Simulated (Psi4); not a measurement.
Single-point calculation of SnH$_{5}$ (charge −1) (part 1 of 2)

The run: single-point calculation of SnH$_{5}$, charge −1, SMILES [H][Sn-]([H])([H])([H])[H]. Method and program: CASSCF/def2-TZVP, RHF, core potentials def2 (Psi4 1.11).

The geometry comes from this level: GFN2-xTB.

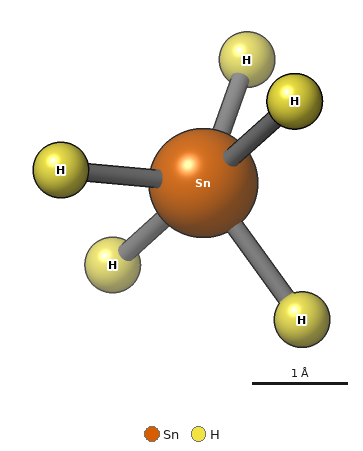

Fig. 1: The input geometry (ball-and-stick view, seen at a tilt). Sticks mark near contacts.

The input (input.inp):
```
memory 1600 mb

molecule {
  -1 1
  Sn     0.00085038    -0.00266451     0.00079368
  H     -0.03792680    -0.01188638     3.56362663
  H      0.03826695     0.02025786    -3.56785962
  H      3.36896594     0.02037125     0.03564023
  H     -1.70542114     2.90256264    -0.00646286
  H     -1.66475423    -2.92862196    -0.02573807
  units au
  symmetry c1
}

set puream true
set scf_type df
set restricted_docc [11]
set active [6]
set mcscf_type df
set mcscf_maxiter 80
set mcscf_r_convergence 0.0001
set mcscf_e_convergence 1e-06
set nat_orbs true
set num_roots 2
set avg_states [0, 1]

e = energy('casscf/def2-TZVP')
print_variables()
```

Machine: 1 thread of Intel Xeon @ 2.50GHz (Skylake/Cascade Lake), 16 GiB of memory available, shared host.

Launched with:
```bash
psi4 input.inp input.out -n 1
```

Log:
```
Psi4 1.11 release

   => Loading Basis Set <=

    Name: DEF2-TZVP
    Role: ORBITAL
    Keyword: BASIS

    !!!  WARNING: ECP capability is in beta. Please check occupations closely.  !!!

         ---------------------------------------------------------
                                   SCF
                              RHF Reference
                        1 Threads,   1525 MiB Core
         ---------------------------------------------------------

  ==> Geometry <==

    Molecular point group: c1
    Full point group: C1

    Geometry (in Bohr), charge = -1, multiplicity = 1:

       Center              X                  Y                   Z               Mass
    ------------   -----------------  -----------------  -----------------  -----------------
         SN           0.000041309417    -0.000129110260     0.000038412859   119.902201630000
         H           -0.038735870583    -0.009350980260     3.562871362859     1.007825032230
         H            0.037457879417     0.022793259740    -3.568614887141     1.007825032230
         H            3.368156869417     0.022906649740     0.034884962859     1.007825032230
         H           -1.706230210583     2.905098039740    -0.007218127141     1.007825032230
         H           -1.665563300583    -2.926086560260    -0.026493337141     1.007825032230

  Running in c1 symmetry.

  Rotational constants: A =      1.75508  B =      1.40766  C =      1.40662 [cm^-1]
  Rotational constants: A =  52616.04244  B =  42200.43641  C =  42169.39641 [MHz]
  Nuclear repulsion =   33.811612376505792

  Charge       = -1
  Multiplicity = 1
  Electrons    = 28
  Nalpha       = 14
  Nbeta        = 14

  ==> Algorithm <==

  SCF Algorithm Type is DF.
  DIIS enabled.
  MOM disabled.
  Fractional occupation disabled.
  Guess Type is SAD.
  Energy threshold   = 1.00e-08
  Density threshold  = 1.00e-08
  Integral threshold = 1.00e-12

  ==> Primary Basis <==

  Basis Set: DEF2-TZVP
    Blend: DEF2-TZVP
    Number of shells: 36
    Number of basis functions: 80
    Number of Cartesian functions: 89
    Spherical Harmonics?: true
    Max angular momentum: 3

  Core potential: DEF2-TZVP
    Number of shells: 4
    Number of ECP primitives: 18
    Number of ECP core electrons: 28
    Max angular momentum: 3

   => Loading Basis Set <=

    Name: (DEF2-TZVP AUX)
    Role: JKFIT
    Keyword: DF_BASIS_SCF

  ==> Integral Setup <==

  DFHelper Memory: AOs need 0.017 GiB; user supplied 1.118 GiB.
  SCF_SUBTYPE=INCORE selected. In-core MEM_DF algorithm will be used.
  Using in-core AOs.

  ==> MemDFJK: Density-Fitted J/K Matrices <==

    J tasked:                   Yes
    K tasked:                   Yes
    wK tasked:                   No
    Memory [MiB]:              1144
    Algorithm:                 Core
    Schwarz Cutoff:           1E-12
    Mask sparsity (%):       0.0313
    Fitting Condition:        1E-10

   => Auxiliary Basis Set <=

  Basis Set: (DEF2-TZVP AUX)
    Blend: DEF2-UNIVERSAL-JKFIT
    Number of shells: 76
    Number of basis functions: 308
    Number of Cartesian functions: 409
    Spherical Harmonics?: true
    Max angular momentum: 5

  Minimum eigenvalue in the overlap matrix is 3.9691415066E-03.
  Reciprocal condition number of the overlap matrix is 8.3801347142E-04.
    Using symmetric orthogonalization.

  ==> Pre-Iterations <==

  SCF Guess: Superposition of Atomic Densities via on-the-fly atomic UHF (no occupation information).

 WARNING: Atomic UHF is not converging! Try casting from a smaller basis or call Rob at CCMST.
   -------------------------
    Irrep   Nso     Nmo
   -------------------------
     A         80      80
   -------------------------
    Total      80      80
   -------------------------

  ==> Iterations <==

                           Total Energy        Delta E     RMS |[F,P]|

   @DF-RHF iter SAD:  -214.46849481053249   -2.14468e+02   0.00000e+00
   @DF-RHF iter   1:  -216.07054847594776   -1.60205e+00   5.12314e-03 ADIIS/DIIS
   @DF-RHF iter   2:  -216.15147299205867   -8.09245e-02   2.70233e-03 ADIIS/DIIS
   @DF-RHF iter   3:  -216.16475117460595   -1.32782e-02   1.87667e-04 ADIIS/DIIS
   @DF-RHF iter   4:  -216.16494829961826   -1.97125e-04   4.95015e-05 DIIS
   @DF-RHF iter   5:  -216.16497659565243   -2.82960e-05   1.15688e-05 DIIS
   @DF-RHF iter   6:  -216.16497925160911   -2.65596e-06   2.15051e-06 DIIS
   @DF-RHF iter   7:  -216.16497934463931   -9.30302e-08   3.24326e-07 DIIS
   @DF-RHF iter   8:  -216.16497934635066   -1.71136e-09   5.40490e-08 DIIS
   @DF-RHF iter   9:  -216.16497934637113   -2.04636e-11   1.36984e-08 DIIS
   @DF-RHF iter  10:  -216.16497934637283   -1.70530e-12   3.03600e-09 DIIS
  Energy and wave function converged.

  ==> Post-Iterations <==

    Orbital Energies [Eh]
    ---------------------

    Doubly Occupied:

       1A     -5.650422     2A     -3.841547     3A     -3.841534
       4A     -3.838345     5A     -1.112217     6A     -1.109702
       7A     -1.109681     8A     -1.102067     9A     -1.102054
      10A     -0.460388    11A     -0.249496    12A     -0.249203
      13A     -0.237882    14A     -0.103082

    Virtual:

      15A      0.270064    16A      0.270176    17A      0.300825
      18A      0.302602    19A      0.376880    20A      0.376960
      21A      0.441190    22A      0.474156    23A      0.474200
      24A      0.528615    25A      0.566210    26A      0.578298
      27A      0.578353    28A      0.706274    29A      0.758999
      30A      0.759530    31A      0.759803    32A      0.901861
      33A      1.059575    34A      1.072831    35A      1.072838
      36A      1.073053    37A      1.114905    38A      1.114999
      39A      1.261978    40A      1.262162    41A      1.414787
      42A      1.431671    43A      1.539715    44A      1.550000
      45A      1.550084    46A      1.598188    47A      1.598368
      48A      1.949286    49A      1.950114    50A      2.057087
      51A      2.057740    52A      2.104151    53A      2.165738
      54A      2.166508    55A      2.254171    56A      2.279679
      57A      2.280431    58A      2.342979    59A      2.596277
      60A      2.597066    61A      2.607222    62A      2.720207
      63A      2.836201    64A      2.836680    65A      2.863998
      66A      2.933137    67A      2.933632    68A      2.984143
      69A      3.114742    70A      3.201423    71A      3.251247
      72A      3.251585    73A      3.296950    74A      3.400292
      75A      4.248528    76A     37.235327    77A     37.690024
      78A     37.700261    79A     37.700720    80A    114.313185

    Final Occupation by Irrep:
              A
    DOCC [    14 ]
    NA   [    14 ]
    NB   [    14 ]

  @DF-RHF Final Energy:  -216.16497934637283

   => Energetics <=

    Nuclear Repulsion Energy =             33.8116123765057921
    One-Electron Energy =                -451.9379381844606769
    Two-Electron Energy =                 201.9613464615820817
    Total Energy =                       -216.1649793463728315

Computation Completed

Properties will be evaluated at   0.000000,   0.000000,   0.000000 [a0]

Properties computed using the SCF density matrix

 Multipole Moments:

 ------------------------------------------------------------------------------------
     Multipole            Electronic (a.u.)      Nuclear  (a.u.)        Total (a.u.)
 ------------------------------------------------------------------------------------

 L = 1.  Multiply by 2.5417464519 to convert [e a0] to [Debye]
 Dipole X            :          0.0055519           -0.0040058            0.0015461
 Dipole Y            :         -0.0205231            0.0125200           -0.0080031
 Dipole Z            :          0.0093228           -0.0037249            0.0055978
 Magnitude           :                                                    0.0098882

 ------------------------------------------------------------------------------------

	total time  =          1 seconds =       0.02 minutes
  Constructing Basis Sets for MCSCF...

   => Loading Basis Set <=

    Name: (DEF2-TZVP AUX)
    Role: JKFIT
    Keyword: DF_BASIS_SCF

         ---------------------------------------------------------
                Multi-Configurational Self-Consistent Field
                            (a 'D E T C I' module)

         ---------------------------------------------------------

   ==> Parameters <==

    EX LEVEL       =        6      H0 BLOCKSIZE  =     1000
    VAL EX LEVEL   =        0      H0 GUESS SIZE =     1000
    H0COUPLINGSIZE =        0      H0 COUPLING   =       NO
    MAXITER        =       12      NUM PRINT     =       20
    NUM ROOTS      =        2      ICORE         =        1
    PRINT LVL      =        1      FCI           =      YES
    R CONV         = 1.00e-07      MIXED         =      YES
    E CONV         = 1.00e-06      MIXED4        =      YES
    R4S            =       NO      REPL OTF      =       NO
    DIAG METHOD    =      SEM      FOLLOW ROOT   =        0
    PRECONDITIONER = DAVIDSON      UPDATE        = DAVIDSON
    S              =   0.0000      Ms0           =      YES
    GUESS VECTOR   =  H0BLOCK      OPENTYPE      =     NONE
    COLLAPSE SIZE  =        1      HD AVG        = EVANGELISTI
    MAX NUM VECS   =       26      REF SYM       =     AUTO
    IOPEN        =       NO

    EX ALLOW       =  1  1  1  1  1  1
    STATE AVERAGE  =  0(0.50)  1(0.50)

   ==> CI Orbital and Space information <==

   ------------------------------------
               Space    Total     A
   ------------------------------------
                 Nso       80    80
                 Nmo       80    80
               Ndocc       14    14
               Nsocc        0     0
   ------------------------------------
               MCSCF Spaces
   ------------------------------------
         Frozen DOCC        0     0
     Restricted DOCC       11    11
              Active        6     6
     Restricted UOCC       63    63
         Frozen UOCC        0     0
   ------------------------------------

   ==> Setting up CI strings <==

    There are 20 alpha and 20 beta strings
    The CI space requires 400 (4.00E+02) determinants and 1 blocks

   ==> Setting up DF-MCSCF integrals <==

  DFHelper Memory: AOs need 0.017 GiB; user supplied 1.192 GiB.
  SCF_SUBTYPE=INCORE selected. In-core MEM_DF algorithm will be used.
  Using in-core AOs.

  ==> MemDFJK: Density-Fitted J/K Matrices <==
```

The Psi4 run behind this (6 atoms in its input) needed 8.1 s of wall time on one thread of Intel Xeon Platinum 8259CL (Skylake/Cascade Lake). The machine was shared with other jobs.
